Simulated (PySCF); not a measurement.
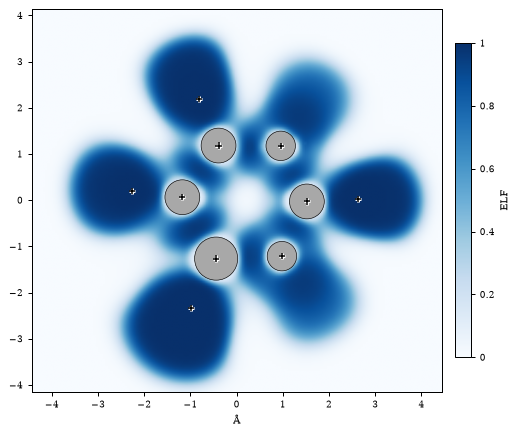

The ELF on a plane through atoms (crosses mark nuclei in the plane; grey discs cover the cores).

Method: B3LYP/def2-SVPD, SCF density, gas phase (PySCF).

Candidates:
A. C$_{3}$H$_{4}$BN$_{2}$ (SMILES [bH-]1ccncn1) (charge −1)
B. C$_{4}$H$_{9}$BS (SMILES C/C=C/BSC)

Which system is this?

Answer. Candidate A: C$_{3}$H$_{4}$BN$_{2}$ on the molecular plane, which holds B, C, N and H. C–N (1.30 Å): the ELF peaks at about 0.90 between the atoms; localised, covalent bonding. C–C (1.37 Å): the ELF peaks at about 0.95 between the atoms; localised, covalent bonding.

Run times: of two timed runs behind this (TDDFT B3LYP/def2-SVPD; inputs of 10 to 15 atoms), the shorter took 27 s of wall time and the longer 45 s, on one thread of Arm Neoverse N1. The hosts were shared, so the times are rough.
